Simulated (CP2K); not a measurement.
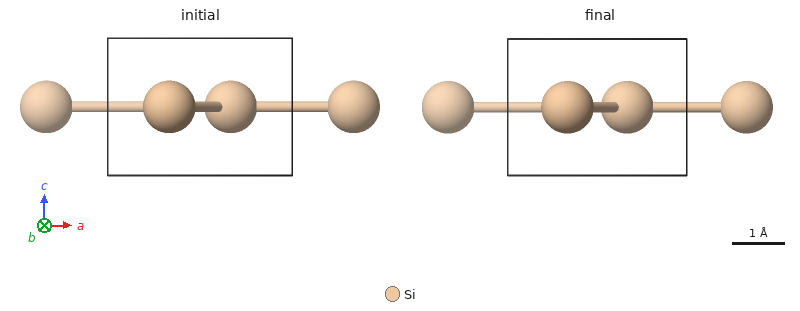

The structure of crystalline Si (a generated structure, set up in P6/mmm) before (left) and after (right) a relaxation, at one scale.

Style: ball-and-stick. Shown: the cell of the calculation, along the b axis.

The run lets cell and atoms move.

Method: Kohn-Sham DFT of a periodic cell, PBEsol, GTH-PBE with UZH-TZVP basis in CP2K.

Input file:
```
&GLOBAL
  PROJECT si_vcrelax
  RUN_TYPE CELL_OPT
  PRINT_LEVEL LOW
&END GLOBAL
&FORCE_EVAL
  METHOD QS
  STRESS_TENSOR ANALYTICAL
  &DFT
    BASIS_SET_FILE_NAME BASIS_MOLOPT_UZH
    POTENTIAL_FILE_NAME POTENTIAL_UZH
    &MGRID
      CUTOFF 450
      REL_CUTOFF 60
      NGRIDS 4
    &END MGRID
    &QS
      METHOD GPW
      EPS_DEFAULT 1.0E-9
      EXTRAPOLATION USE_PREV_P
    &END QS
    &KPOINTS
      SCHEME MONKHORST-PACK 6 6 8
      GAMMA_CENTERED T
    &END KPOINTS
    &SCF
      SCF_GUESS ATOMIC
      EPS_SCF 1.0E-6
      MAX_SCF 100
      ADDED_MOS 10
      CHOLESKY OFF
      EPS_EIGVAL 1.0E-7
      &DIAGONALIZATION ON
        ALGORITHM STANDARD
      &END DIAGONALIZATION
      &MIXING ON
        METHOD BROYDEN_MIXING
        ALPHA 0.4
        BETA 1.5
        NBUFFER 8
      &END MIXING
      &SMEAR ON
        METHOD FERMI_DIRAC
        ELECTRONIC_TEMPERATURE 300.56
      &END SMEAR
    &END SCF
    &XC
      &XC_FUNCTIONAL
        &GGA_X_PBE_SOL
        &END GGA_X_PBE_SOL
        &GGA_C_PBE_SOL
        &END GGA_C_PBE_SOL
      &END XC_FUNCTIONAL
    &END XC
    &PRINT
      &KPOINTS ON
      &END KPOINTS
      &MULLIKEN ON
        &EACH
          CELL_OPT 0
        &END EACH
        ADD_LAST NUMERIC
      &END MULLIKEN
      &MO ON
        ENERGIES T
        OCCUPATION_NUMBERS T
        &EACH
          QS_SCF 0
          CELL_OPT 0
        &END EACH
        ADD_LAST NUMERIC
      &END MO
    &END PRINT
  &END DFT
  &SUBSYS
    &CELL
      A 4.1209500000 0.0000000000 0.0000000000
      B -2.0604700000 3.5688500000 0.0000000000
      C 0.0000000000 0.0000000000 2.6547900000
      PERIODIC XYZ
    &END CELL
    &COORD
      Si  -0.0000172714 2.3792452295 1.3273950000
      Si  2.0604972714 1.1896047705 1.3273950000
    &END COORD
    &KIND Si
      BASIS_SET TZVP-MOLOPT-PBE-GTH-q4
      POTENTIAL GTH-PBE-q4
    &END KIND
    &PRINT
      &ATOMIC_COORDINATES ON
      &END ATOMIC_COORDINATES
      &CELL ON
      &END CELL
      &SYMMETRY ON
      &END SYMMETRY
    &END PRINT
  &END SUBSYS
  &PRINT
    &FORCES ON
    &END FORCES
    &STRESS_TENSOR ON
    &END STRESS_TENSOR
  &END PRINT
&END FORCE_EVAL
&MOTION
  &CELL_OPT
    OPTIMIZER BFGS
    MAX_ITER 40
    MAX_FORCE [eV*angstrom^-1] 0.03
    RMS_FORCE [eV*angstrom^-1] 0.03
    MAX_DR 1.0E-2
    RMS_DR 1.0E-2
    EXTERNAL_PRESSURE [bar] 50000.0
    PRESSURE_TOLERANCE [bar] 200
    KEEP_SPACE_GROUP T
  &END CELL_OPT
  &PRINT
    &TRAJECTORY ON
    &END TRAJECTORY
    &CELL ON
    &END CELL
    &FORCES ON
    &END FORCES
    &STRESS ON
    &END STRESS
    &RESTART OFF
    &END RESTART
    &RESTART_HISTORY OFF
    &END RESTART_HISTORY
  &END PRINT
&END MOTION
```

Run as
```bash
OMP_NUM_THREADS=1 cp2k.psmp -i si_vcrelax.inp -o si_vcrelax.out
```

**Describe what moved and what it gained.**

The atoms keep their places relative to the cell (all moves are under 0.005 Å). The volume changes by −6.2 %, with a 4.121 → 4.002 Å (−2.9 %), b 4.121 → 4.003 Å (−2.9 %), c 2.655 → 2.640 Å (−0.5 %). Among the contacts that change: Si–Si 2.379 → 2.311 Å. The space group stays P6/mmm (No. 191). After 21 geometry steps the energy has risen by 24.2 meV per cell of the calculation. With the target pressure of 5 GPa, the enthalpy E + pV changes by −50.9 meV per cell of the calculation. Largest force component: 0.00052 eV/Å at the start, 0.0025 eV/Å at the end.

The PBEsol cell relaxation behind this (2 atoms in its input) took 4.6 min of wall time on one thread of Arm Neoverse V2. The host was shared with other jobs.
